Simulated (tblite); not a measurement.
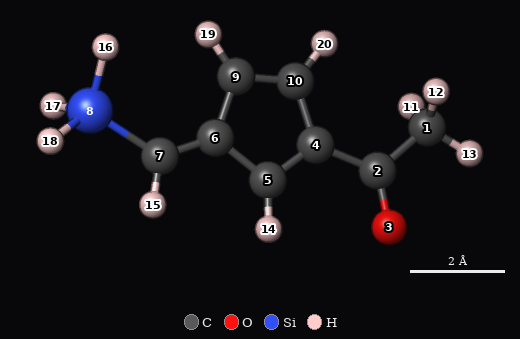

**Figure 1.** The starting structure (ball-and-stick view, seen at a tilt; atoms are numbered from 1 in the order of the input).

# C8H10OSi: geometry relaxation (part 1 of 2)

The run: geometry relaxation of C8H10OSi. Method and program: GFN2-xTB geometry optimisation, gas phase (tblite 0.8.0).

It belongs to a series of runs on one base structure; here: H replaced by SiH3.

The input
```
{"job": {"kind": "relax", "xc": "GFN2-xTB", "basis": "xTB"}, "charge": 0, "multiplicity": 1}
C      3.662200     0.186200    -0.647000
C      2.643100    -0.255100     0.371200
O      3.015200    -0.752400     1.455500
C      1.207200    -0.087200     0.055800
C      0.216900    -0.458000     0.905800
C     -1.038000    -0.137600     0.230200
C     -2.236700    -0.359600     0.767900
Si    -3.888200    -0.024100     0.083100
C     -0.699300     0.438800    -1.057200
C      0.631900     0.461800    -1.145600
H      3.519700    -0.378600    -1.573900
H      3.544700     1.258100    -0.829700
H      4.658900     0.004300    -0.259700
H      0.331600    -0.900400     1.873400
H     -2.300800    -0.799200     1.761700
H     -3.880100     1.204200    -0.738200
H     -4.328500    -1.163100    -0.765000
H     -4.872100     0.139600     1.182200
H     -1.399600     0.795800    -1.798500
H      1.206700     0.837200    -1.983400
```

The first line tells a small driver script what to run in tblite; the rest is the geometry in Å.

Launch command:
```bash
OMP_NUM_THREADS=1 python <driver script> task.json out
```

Log
```
step      E/eV     max force
  0    -760.37168    2.373
  1    -760.46777    2.347
  2    -760.51972    0.471
  3    -760.53360    0.293
  4    -760.54317    0.184
  5    -760.54648    0.166
  6    -760.54935    0.095
  7    -760.55056    0.068
  8    -760.55123    0.069
  9    -760.55231    0.082
 10    -760.55332    0.083
 11    -760.55413    0.066
 12    -760.55458    0.055
 13    -760.55491    0.053
 14    -760.55529    0.061
 15    -760.55580    0.067
 16    -760.55641    0.067
 17    -760.55708    0.058
 18    -760.55772    0.059
 19    -760.55828    0.055
 20    -760.55884    0.062
 21    -760.55947    0.069
 22    -760.56011    0.059
 23    -760.56061    0.059
 24    -760.56096    0.051
 25    -760.56129    0.052
 26    -760.56172    0.058
 27    -760.56222    0.047
 28    -760.56263    0.042
 29    -760.56288    0.032
 30    -760.56306    0.034
 31    -760.56325    0.036
 32    -760.56342    0.040
 33    -760.56356    0.034
 34    -760.56368    0.034
 35    -760.56381    0.033
 36    -760.56394    0.035
 37    -760.56404    0.034
 38    -760.56411    0.024
 39    -760.56418    0.020
 40    -760.56424    0.018
 41    -760.56428    0.011
 42    -760.56429    0.010
 43    -760.56431    0.011
 44    -760.56433    0.015
 45    -760.56437    0.020
 46    -760.56440    0.017
 47    -760.56443    0.011
 48    -760.56444    0.009
```

Trajectory as extended XYZ (Å, eV, eV/Å), 24 of the 49 frames kept, from step=0 to step=48
```
20
Properties=species:S:1:pos:R:3:forces:R:3 step=0 energy=-760.37168
C     3.6622    0.1862   -0.6470   -0.2590   0.0750  -0.0910
C     2.6431   -0.2551    0.3712    0.5260  -0.8930   1.9260
O     3.0152   -0.7524    1.4555   -0.8600   0.9280  -2.0070
C     1.2072   -0.0872    0.0558    1.3260  -0.4080   0.7930
C     0.2169   -0.4580    0.9058   -0.1070   0.2400  -0.5710
C    -1.0380   -0.1376    0.2302    0.1680  -0.2400   0.5520
C    -2.2367   -0.3596    0.7679    0.2040  -0.3770   0.9160
Si   -3.8882   -0.0241    0.0831   -1.8630   0.3990  -0.9880
C    -0.6993    0.4388   -1.0572   -0.4490   0.1470  -0.2210
C     0.6319    0.4618   -1.1456    0.5270   0.4130  -0.8930
H     3.5197   -0.3786   -1.5739    0.0160   0.2370   0.1210
H     3.5447    1.2581   -0.8297   -0.0210  -0.2000  -0.1350
H     4.6589    0.0043   -0.2597    0.0500  -0.0500   0.0110
H     0.3316   -0.9004    1.8734   -0.0620  -0.0090   0.0360
H    -2.3008   -0.7992    1.7617    0.4090  -0.0220  -0.0490
H    -3.8801    1.2042   -0.7382   -0.0050  -0.1890   0.1360
H    -4.3285   -1.1631   -0.7650    0.1510   0.2320   0.2080
H    -4.8721    0.1396    1.1822    0.2910  -0.0360  -0.2000
H    -1.3996    0.7958   -1.7985    0.0370  -0.1510   0.2560
H     1.2067    0.8372   -1.9834   -0.0780  -0.0970   0.1980
20
Properties=species:S:1:pos:R:3:forces:R:3 step=2 energy=-760.51972
C     3.6571    0.1871   -0.6472    0.0420  -0.0130   0.0740
C     2.6476   -0.2610    0.3835    0.3040  -0.1410   0.2890
O     3.0067   -0.7458    1.4415   -0.0970   0.0740  -0.1540
C     1.2311   -0.0938    0.0678   -0.0360   0.1070  -0.2880
C     0.2185   -0.4539    0.8955    0.2280  -0.0510   0.0690
C    -1.0356   -0.1419    0.2403   -0.1470  -0.0170   0.0770
C    -2.2380   -0.3660    0.7842   -0.3890   0.0830  -0.1130
Si   -3.9264   -0.0160    0.0624   -0.2950   0.0580  -0.1830
C    -0.7008    0.4406   -1.0589    0.1810  -0.0480   0.1690
C     0.6380    0.4673   -1.1570    0.1140  -0.0920   0.2240
H     3.5197   -0.3729   -1.5713   -0.0320   0.1240   0.0070
H     3.5438    1.2536   -0.8331   -0.0560  -0.0510  -0.1150
H     4.6594    0.0034   -0.2602   -0.0670  -0.0080  -0.0520
H     0.3294   -0.8996    1.8721   -0.0870   0.0880  -0.1810
H    -2.2906   -0.8015    1.7643    0.2800  -0.1820   0.3320
H    -3.8805    1.2011   -0.7360   -0.0380   0.0980  -0.0720
H    -4.3255   -1.1585   -0.7610   -0.0020  -0.0170  -0.0200
H    -4.8659    0.1389    1.1779    0.0440   0.0090  -0.0340
H    -1.4008    0.7928   -1.7938   -0.0790  -0.0820   0.1230
H     1.2076    0.8367   -1.9827    0.1320   0.0610  -0.1520
20
Properties=species:S:1:pos:R:3:forces:R:3 step=4 energy=-760.54317
C     3.6582    0.1869   -0.6442    0.0300   0.0190  -0.0200
C     2.6559   -0.2627    0.3863   -0.0080  -0.0580   0.1320
O     3.0050   -0.7469    1.4443    0.0070   0.0080  -0.0180
C     1.2364   -0.0922    0.0613    0.0760  -0.0310   0.0360
C     0.2268   -0.4537    0.8928   -0.1390   0.0230  -0.0660
C    -1.0418   -0.1438    0.2467   -0.0330   0.0170   0.0000
C    -2.2541   -0.3646    0.7849    0.0320  -0.0470   0.1320
Si   -3.9459   -0.0117    0.0507    0.0620   0.0210   0.0080
C    -0.6961    0.4391   -1.0519    0.1550  -0.0190   0.0820
C     0.6466    0.4664   -1.1539   -0.1640   0.0360  -0.0660
H     3.5179   -0.3661   -1.5704   -0.0390   0.0450  -0.0210
H     3.5407    1.2504   -0.8391   -0.0460   0.0010  -0.0590
H     4.6577    0.0028   -0.2628    0.0790  -0.0060  -0.0160
H     0.3256   -0.8963    1.8654    0.0120   0.0000   0.0020
H    -2.2755   -0.8091    1.7772    0.1150   0.0080  -0.0740
H    -3.8827    1.2061   -0.7397   -0.0550   0.1360  -0.1110
H    -4.3256   -1.1593   -0.7621   -0.0600  -0.0970  -0.1050
H    -4.8636    0.1394    1.1760   -0.0700   0.0300   0.0330
H    -1.4034    0.7875   -1.7854    0.0110  -0.0860   0.1460
H     1.2126    0.8385   -1.9875    0.0340   0.0010  -0.0140
20
Properties=species:S:1:pos:R:3:forces:R:3 step=6 energy=-760.54935
C     3.6598    0.1875   -0.6436   -0.0030  -0.0040   0.0110
C     2.6583   -0.2647    0.3905   -0.0430   0.0240  -0.0490
O     3.0058   -0.7482    1.4471    0.0480  -0.0350   0.0740
C     1.2394   -0.0931    0.0607   -0.0510  -0.0280   0.0550
C     0.2248   -0.4529    0.8895   -0.0250  -0.0100   0.0180
C    -1.0455   -0.1437    0.2492    0.0560   0.0180  -0.0150
C    -2.2577   -0.3656    0.7898    0.0790   0.0060  -0.0040
Si   -3.9495   -0.0092    0.0468    0.0820   0.0000   0.0030
C    -0.6921    0.4381   -1.0463   -0.0470   0.0090   0.0070
C     0.6470    0.4675   -1.1557    0.0250  -0.0040   0.0060
H     3.5153   -0.3616   -1.5712   -0.0300   0.0040  -0.0130
H     3.5373    1.2494   -0.8440   -0.0260   0.0100  -0.0130
H     4.6608    0.0024   -0.2647    0.0520   0.0150  -0.0340
H     0.3248   -0.8949    1.8627    0.0160  -0.0030   0.0050
H    -2.2646   -0.8120    1.7792    0.0410  -0.0100  -0.0200
H    -3.8863    1.2140   -0.7463   -0.0530   0.0290  -0.0450
H    -4.3285   -1.1639   -0.7674   -0.0280   0.0010  -0.0440
H    -4.8661    0.1411    1.1767   -0.0460   0.0270  -0.0160
H    -1.4035    0.7813   -1.7749   -0.0320  -0.0370   0.0590
H     1.2155    0.8390   -1.9895   -0.0170  -0.0110   0.0150
20
Properties=species:S:1:pos:R:3:forces:R:3 step=8 energy=-760.55123
C     3.6602    0.1875   -0.6431   -0.0150  -0.0020   0.0010
C     2.6579   -0.2653    0.3921    0.0170  -0.0050   0.0090
O     3.0076   -0.7492    1.4493    0.0040   0.0080  -0.0180
C     1.2383   -0.0944    0.0625    0.0100  -0.0040   0.0120
C     0.2231   -0.4534    0.8900    0.0420  -0.0140   0.0330
C    -1.0445   -0.1428    0.2494    0.0480   0.0030   0.0060
C    -2.2550   -0.3656    0.7908    0.0020   0.0090  -0.0160
Si   -3.9463   -0.0085    0.0458    0.0030   0.0050  -0.0190
C    -0.6919    0.4382   -1.0441    0.0130   0.0080  -0.0060
C     0.6474    0.4675   -1.1553    0.0040  -0.0190   0.0390
H     3.5129   -0.3600   -1.5720   -0.0200  -0.0010   0.0110
H     3.5349    1.2494   -0.8462   -0.0140  -0.0090   0.0090
H     4.6642    0.0032   -0.2673   -0.0080   0.0240  -0.0440
H     0.3253   -0.8947    1.8623    0.0070  -0.0180   0.0350
H    -2.2590   -0.8134    1.7788    0.0230  -0.0150  -0.0010
H    -3.8903    1.2178   -0.7506   -0.0420  -0.0360  -0.0010
H    -4.3308   -1.1649   -0.7713    0.0030   0.0620   0.0030
H    -4.8691    0.1431    1.1757    0.0070   0.0180  -0.0660
H    -1.4057    0.7776   -1.7689   -0.0690  -0.0020  -0.0050
H     1.2156    0.8385   -1.9894   -0.0160  -0.0130   0.0170
20
Properties=species:S:1:pos:R:3:forces:R:3 step=10 energy=-760.55332
C     3.6592    0.1876   -0.6426   -0.0060   0.0100  -0.0280
C     2.6587   -0.2662    0.3940    0.0680  -0.0220   0.0410
O     3.0107   -0.7501    1.4510   -0.0120   0.0210  -0.0460
C     1.2389   -0.0965    0.0661    0.0430   0.0140  -0.0190
C     0.2246   -0.4554    0.8939    0.0490   0.0080  -0.0030
C    -1.0399   -0.1417    0.2511    0.0070  -0.0090   0.0170
C    -2.2501   -0.3647    0.7906   -0.0790  -0.0140   0.0220
Si   -3.9421   -0.0070    0.0430   -0.0200   0.0090   0.0010
C    -0.6911    0.4392   -1.0423    0.0170  -0.0130   0.0220
C     0.6486    0.4659   -1.1519   -0.0280   0.0010   0.0000
H     3.5080   -0.3582   -1.5720   -0.0160  -0.0160   0.0110
H     3.5306    1.2487   -0.8478   -0.0120   0.0000   0.0220
H     4.6675    0.0066   -0.2747   -0.0480   0.0190  -0.0310
H     0.3267   -0.8964    1.8654    0.0040  -0.0270   0.0560
H    -2.2500   -0.8165    1.7777   -0.0120   0.0000  -0.0190
H    -3.8994    1.2189   -0.7561   -0.0150  -0.0420   0.0080
H    -4.3333   -1.1601   -0.7759    0.0210   0.0550   0.0080
H    -4.8721    0.1473    1.1678    0.0310   0.0100  -0.0650
H    -1.4147    0.7727   -1.7615   -0.0040   0.0060  -0.0050
H     1.2141    0.8366   -1.9873    0.0130  -0.0110   0.0090
20
Properties=species:S:1:pos:R:3:forces:R:3 step=13 energy=-760.55491
C     3.6575    0.1885   -0.6447   -0.0090   0.0060  -0.0150
C     2.6630   -0.2670    0.3953   -0.0160   0.0100  -0.0200
O     3.0138   -0.7505    1.4515    0.0310  -0.0060   0.0100
C     1.2423   -0.0971    0.0678   -0.0130   0.0000   0.0120
C     0.2293   -0.4566    0.8978   -0.0100   0.0020   0.0070
C    -1.0373   -0.1423    0.2550   -0.0030  -0.0140   0.0210
C    -2.2500   -0.3649    0.7910    0.0100  -0.0100   0.0080
Si   -3.9399   -0.0050    0.0408    0.0130   0.0040  -0.0050
C    -0.6910    0.4387   -1.0390   -0.0070  -0.0160   0.0240
C     0.6483    0.4648   -1.1496    0.0070   0.0000   0.0000
H     3.5024   -0.3589   -1.5716   -0.0180  -0.0150  -0.0160
H     3.5258    1.2490   -0.8469   -0.0200   0.0210   0.0030
H     4.6668    0.0108   -0.2830    0.0070   0.0040  -0.0090
H     0.3284   -0.8993    1.8712    0.0130   0.0080  -0.0170
H    -2.2459   -0.8191    1.7760   -0.0500  -0.0090   0.0140
H    -3.9072    1.2164   -0.7599    0.0100   0.0130  -0.0210
H    -4.3331   -1.1521   -0.7792    0.0120  -0.0070  -0.0240
H    -4.8724    0.1516    1.1570   -0.0150   0.0130   0.0110
H    -1.4201    0.7695   -1.7558    0.0460  -0.0010   0.0170
H     1.2142    0.8341   -1.9851    0.0110  -0.0050  -0.0020
20
Properties=species:S:1:pos:R:3:forces:R:3 step=15 energy=-760.55580
C     3.6557    0.1899   -0.6481   -0.0150  -0.0040   0.0110
C     2.6653   -0.2671    0.3955   -0.0380   0.0140  -0.0200
O     3.0182   -0.7505    1.4511    0.0260   0.0030  -0.0100
C     1.2436   -0.0968    0.0691   -0.0210  -0.0130   0.0310
C     0.2314   -0.4567    0.9002   -0.0140  -0.0120   0.0190
C    -1.0369   -0.1444    0.2596    0.0180  -0.0010  -0.0010
C    -2.2510   -0.3664    0.7926    0.0340  -0.0020   0.0010
Si   -3.9379   -0.0034    0.0394   -0.0050   0.0030  -0.0250
C    -0.6909    0.4363   -1.0341    0.0220   0.0070  -0.0140
C     0.6479    0.4644   -1.1486    0.0390  -0.0190   0.0380
H     3.4975   -0.3612   -1.5730   -0.0110   0.0200  -0.0070
H     3.5211    1.2514   -0.8457   -0.0160  -0.0070  -0.0190
H     4.6659    0.0135   -0.2885    0.0160   0.0030  -0.0150
H     0.3308   -0.9004    1.8734    0.0200   0.0120  -0.0190
H    -2.2501   -0.8212    1.7764   -0.0490  -0.0190   0.0410
H    -3.9099    1.2158   -0.7639    0.0230   0.0250  -0.0220
H    -4.3311   -1.1482   -0.7833    0.0120  -0.0190  -0.0240
H    -4.8733    0.1553    1.1519   -0.0200   0.0110   0.0260
H    -1.4174    0.7681   -1.7515    0.0010   0.0060  -0.0030
H     1.2160    0.8323   -1.9841   -0.0210  -0.0080   0.0120
20
Properties=species:S:1:pos:R:3:forces:R:3 step=17 energy=-760.55708
C     3.6517    0.1920   -0.6532   -0.0100  -0.0040   0.0160
C     2.6673   -0.2669    0.3956    0.0050  -0.0030   0.0140
O     3.0275   -0.7502    1.4492    0.0000   0.0120  -0.0280
C     1.2450   -0.0977    0.0740    0.0100  -0.0170   0.0240
C     0.2340   -0.4581    0.9058   -0.0040  -0.0210   0.0200
C    -1.0346   -0.1477    0.2671   -0.0030   0.0120  -0.0190
C    -2.2506   -0.3692    0.7961   -0.0030   0.0050  -0.0010
Si   -3.9346   -0.0003    0.0351   -0.0240   0.0040  -0.0190
C    -0.6887    0.4330   -1.0266    0.0320   0.0220  -0.0320
C     0.6498    0.4623   -1.1439    0.0240  -0.0230   0.0430
H     3.4879   -0.3628   -1.5757    0.0010   0.0580   0.0040
H     3.5116    1.2545   -0.8456   -0.0060  -0.0370  -0.0440
H     4.6655    0.0187   -0.2998   -0.0120   0.0040  -0.0210
H     0.3364   -0.9019    1.8769    0.0190  -0.0080   0.0310
H    -2.2596   -0.8264    1.7795   -0.0260  -0.0050   0.0190
H    -3.9134    1.2171   -0.7728    0.0420   0.0170  -0.0050
H    -4.3271   -1.1426   -0.7926    0.0160  -0.0170  -0.0080
H    -4.8765    0.1627    1.1442    0.0070   0.0000   0.0040
H    -1.4138    0.7656   -1.7435   -0.0340   0.0120  -0.0250
H     1.2173    0.8283   -1.9811   -0.0340  -0.0090   0.0260
20
Properties=species:S:1:pos:R:3:forces:R:3 step=19 energy=-760.55828
C     3.6473    0.1938   -0.6569    0.0010   0.0060  -0.0040
C     2.6692   -0.2665    0.3958    0.0340  -0.0170   0.0300
O     3.0364   -0.7496    1.4467    0.0000  -0.0040   0.0130
C     1.2465   -0.0997    0.0804    0.0130  -0.0140   0.0050
C     0.2359   -0.4606    0.9120   -0.0040  -0.0160   0.0110
C    -1.0328   -0.1500    0.2729   -0.0260   0.0040  -0.0010
C    -2.2507   -0.3714    0.7992   -0.0390   0.0120  -0.0080
Si   -3.9331    0.0028    0.0300   -0.0050   0.0020  -0.0030
C    -0.6854    0.4312   -1.0216   -0.0180   0.0070   0.0070
C     0.6530    0.4590   -1.1372   -0.0280  -0.0030   0.0030
H     3.4791   -0.3605   -1.5783    0.0010   0.0440  -0.0140
H     3.5024    1.2551   -0.8488   -0.0010  -0.0130  -0.0470
H     4.6643    0.0237   -0.3113   -0.0190   0.0010  -0.0100
H     0.3429   -0.9038    1.8823    0.0010  -0.0170   0.0520
H    -2.2705   -0.8311    1.7832    0.0070   0.0220  -0.0370
H    -3.9132    1.2195   -0.7812    0.0510   0.0010   0.0120
H    -4.3222   -1.1389   -0.8016    0.0170  -0.0090   0.0080
H    -4.8787    0.1694    1.1375    0.0280  -0.0080  -0.0210
H    -1.4119    0.7642   -1.7379   -0.0100   0.0040  -0.0140
H     1.2164    0.8241   -1.9767   -0.0030  -0.0030   0.0180
20
Properties=species:S:1:pos:R:3:forces:R:3 step=21 energy=-760.55947
C     3.6434    0.1957   -0.6602   -0.0010   0.0090  -0.0180
C     2.6724   -0.2670    0.3972   -0.0040  -0.0100   0.0060
O     3.0446   -0.7496    1.4460    0.0170  -0.0180   0.0450
C     1.2480   -0.1029    0.0868   -0.0200  -0.0120  -0.0020
C     0.2369   -0.4642    0.9185   -0.0130  -0.0040   0.0070
C    -1.0331   -0.1518    0.2779   -0.0070  -0.0100   0.0280
C    -2.2533   -0.3722    0.8008   -0.0160   0.0170  -0.0190
Si   -3.9325    0.0055    0.0248    0.0210  -0.0010  -0.0090
C    -0.6841    0.4303   -1.0171   -0.0510  -0.0150   0.0440
C     0.6543    0.4556   -1.1305   -0.0420   0.0090  -0.0170
H     3.4717   -0.3546   -1.5820   -0.0070  -0.0060  -0.0360
H     3.4944    1.2547   -0.8556   -0.0020   0.0330  -0.0220
H     4.6621    0.0278   -0.3218    0.0090   0.0000   0.0040
H     0.3486   -0.9063    1.8904   -0.0290   0.0010   0.0060
H    -2.2807   -0.8335    1.7843    0.0260   0.0290  -0.0490
H    -3.9076    1.2219   -0.7873    0.0480  -0.0040   0.0170
H    -4.3161   -1.1371   -0.8087    0.0100  -0.0030   0.0120
H    -4.8785    0.1743    1.1310    0.0170  -0.0090  -0.0210
H    -1.4108    0.7638   -1.7348    0.0210  -0.0090   0.0160
H     1.2150    0.8203   -1.9712    0.0220   0.0030   0.0070
20
Properties=species:S:1:pos:R:3:forces:R:3 step=23 energy=-760.56061
C     3.6388    0.1983   -0.6650   -0.0120   0.0030  -0.0130
C     2.6757   -0.2685    0.3998   -0.0360   0.0040  -0.0230
O     3.0543   -0.7502    1.4469    0.0060   0.0030   0.0000
C     1.2485   -0.1070    0.0935   -0.0230  -0.0080  -0.0020
C     0.2375   -0.4684    0.9261   -0.0130   0.0050   0.0050
C    -1.0338   -0.1545    0.2851    0.0190  -0.0050   0.0160
C    -2.2569   -0.3720    0.8013    0.0210   0.0080  -0.0080
Si   -3.9304    0.0084    0.0185    0.0190  -0.0020  -0.0200
C    -0.6853    0.4283   -1.0094   -0.0110  -0.0130   0.0220
C     0.6529    0.4522   -1.1239   -0.0010  -0.0020   0.0040
H     3.4631   -0.3489   -1.5881   -0.0080  -0.0320  -0.0150
H     3.4856    1.2564   -0.8641    0.0010   0.0300   0.0160
H     4.6601    0.0326   -0.3333    0.0080   0.0070   0.0000
H     0.3527   -0.9090    1.8995   -0.0490   0.0130  -0.0310
H    -2.2898   -0.8344    1.7825    0.0210   0.0090  -0.0030
H    -3.8984    1.2242   -0.7929    0.0430   0.0070   0.0080
H    -4.3089   -1.1350   -0.8155    0.0010  -0.0060   0.0080
H    -4.8773    0.1792    1.1222   -0.0020  -0.0080  -0.0110
H    -1.4085    0.7626   -1.7301    0.0070  -0.0140   0.0330
H     1.2149    0.8162   -1.9646    0.0080   0.0010   0.0130
```

Time and hardware: the GFN2-xTB geometry optimisation behind this (20 atoms in its input) needed 0.44 s (wall time) on one thread of Arm Neoverse V1, with a peak memory of 0.18 GiB. The host was shared, so the time is rough.
